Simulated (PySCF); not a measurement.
# Spin–spin coupling calculation, with input and output: CH$_{6}$B$_{2}$O

System: CH$_{6}$B$_{2}$O.
Method: HF/pcJ-1 indirect spin-spin coupling, non-relativistic, gas phase (PySCF 2.14.0).

The geometry comes from this level: PBE0-D3(BJ)/def2-SVP. Figures and captions count atoms from 1; the log counts them from 0 in places.

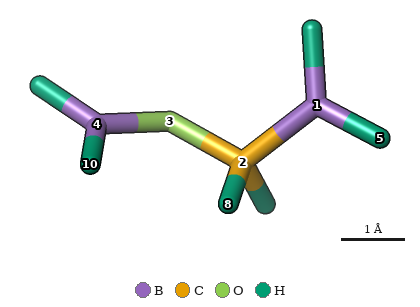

Figure 1. The input geometry (stick view, seen at a tilt; atoms are numbered from 1 in the order of the input). Bond lengths as drawn: B–C 1.56 Å, B–H 1.21 to 1.22 Å, B–O 1.34 Å, C–H 1.11 Å and C–O 1.41 Å.

**Input**
```
{"job": {"kind": "j", "xc": "HF", "basis": "pcJ-1"}, "charge": 0, "multiplicity": 1}
B      1.709718     0.124134     0.249214
C      0.380506    -0.042434    -0.540454
O     -0.736382     0.668802    -0.047912
B     -1.833192     0.074049     0.434670
H      2.686276    -0.446305    -0.177954
H      1.783858     0.789519     1.253105
H      0.574488     0.281707    -1.583199
H      0.157877    -1.127731    -0.625238
H     -2.712319     0.793911     0.845868
H     -1.915838    -1.139755     0.444003
```

The first line tells a small driver script what to run in PySCF; the rest is the geometry in Å.

Launched with:
```bash
OMP_NUM_THREADS=1 python <driver script> task.json out
```

**Output**
```
final grid: 77064 points
cycle   1  E = -165.5136657939  dE =  3.761e-01  |g| = 5.182e-01  |ddm| = 2.252e+00
cycle   2  E = -165.5742492740  dE = -6.058e-02  |g| = 2.838e-01  |ddm| = 4.725e-01
cycle   3  E = -165.5882527411  dE = -1.400e-02  |g| = 6.698e-02  |ddm| = 1.954e-01
cycle   4  E = -165.5895188580  dE = -1.266e-03  |g| = 1.180e-02  |ddm| = 6.547e-02
cycle   5  E = -165.5895686916  dE = -4.983e-05  |g| = 2.981e-03  |ddm| = 1.543e-02
cycle   6  E = -165.5895723297  dE = -3.638e-06  |g| = 7.493e-04  |ddm| = 3.854e-03
cycle   7  E = -165.5895726547  dE = -3.250e-07  |g| = 1.793e-04  |ddm| = 1.438e-03
cycle   8  E = -165.5895726765  dE = -2.179e-08  |g| = 4.279e-05  |ddm| = 4.198e-04
cycle   9  E = -165.5895726778  dE = -1.323e-09  |g| = 1.044e-05  |ddm| = 1.018e-04
cycle  10  E = -165.5895726779  dE = -8.345e-11  |g| = 2.972e-06  |ddm| = 2.146e-05
converged SCF energy = -165.5895726779

Indirect spin-spin couplings (Hz)
  i      j    bonds     total        FC       PSO       DSO        SD
  0 B    1 C    1     81.869    83.314    -2.119     0.164     0.510
  0 B    2 O    2     -2.585    -2.790     0.170     0.021     0.014
  0 B    3 B    3      1.239     1.282     0.110    -0.137    -0.016
  0 B    4 H    1    147.447   148.320    -1.410     0.301     0.236
  0 B    5 H    1    155.456   156.246    -1.440     0.330     0.320
  0 B    6 H    2    -11.628   -11.612     0.122    -0.316     0.178
  0 B    7 H    2    -10.139   -10.095     0.107    -0.317     0.166
  0 B    8 H    4     -0.673    -0.602     0.282    -0.346    -0.007
  0 B    9 H    4     -0.382    -0.350     0.185    -0.214    -0.003
  1 C    2 O    1     -0.585     0.858    -1.338    -0.105         -
  1 C    3 B    2     -4.838    -4.598    -0.098    -0.149     0.006
  1 C    4 H    2      8.389     8.708    -0.210    -0.109         -
  1 C    5 H    2     -4.010    -3.684    -0.162    -0.163         -
  1 C    6 H    1    162.468   161.252     0.415     0.800         -
  1 C    7 H    1    157.706   156.479     0.401     0.826         -
  1 C    8 H    3     11.638    11.697     0.456    -0.514         -
  1 C    9 H    3      8.813     8.850    -0.001    -0.036         -
  2 O    3 B    1    -23.151   -29.760     6.914    -0.075    -0.229
  2 O    4 H    3     -9.041    -9.135    -0.096     0.190         -
  2 O    5 H    3     -3.774    -3.729    -0.030    -0.014         -
  2 O    6 H    2     -6.265    -5.691    -0.694     0.120         -
  2 O    7 H    2     -0.063     0.489    -0.732     0.180         -
  2 O    8 H    2    -14.671   -15.586     0.792     0.123         -
  2 O    9 H    2      3.556     2.522     0.852     0.182         -
  3 B    5 H    4     -0.264    -0.253     0.224    -0.253     0.018
  3 B    6 H    3      3.772     3.904     0.603    -0.732    -0.004
  3 B    7 H    3      5.023     5.330    -0.208    -0.059    -0.040
  3 B    8 H    1    173.176   173.328    -0.987     0.616     0.219
  3 B    9 H    1    156.339   156.615    -1.088     0.668     0.146
  4 H    5 H    2     -2.390    -2.153     1.802    -2.039         -
  4 H    6 H    3     -0.308    -0.252     0.390    -0.446         -
  4 H    7 H    3     -0.511    -0.446     0.369    -0.434         -
  4 H    8 H    5      0.333     0.430     0.914    -1.011         -
  4 H    9 H    5     -0.176    -0.099     0.583    -0.660         -
  5 H    6 H    3      0.994     1.134     1.621    -1.761         -
  5 H    7 H    3      0.690     0.837     1.590    -1.737         -
  6 H    7 H    2    -41.608   -41.620     1.961    -1.948         -
  6 H    8 H    4     -1.360    -1.222     1.479    -1.617         -
  6 H    9 H    4     -1.005    -0.834     1.146    -1.318         -
  7 H    8 H    4     -1.267    -1.093     1.322    -1.496         -
  7 H    9 H    4     -1.239    -1.299    -1.443     1.503         -
  8 H    9 H    2     20.677    20.766     1.878    -1.966         -
```

**Summary**

- outcome: converged
- total energy: −165.589573 hartree
- HOMO: −12.23 eV
- LUMO: 1.95 eV
- dipole moment: 1.67 D
- hardware: 1 CPU thread, shared host
- wall time: 11 s
- peak memory: 0.74 GiB

Hardware: one thread of Arm Neoverse V1. The machine was shared with other jobs.
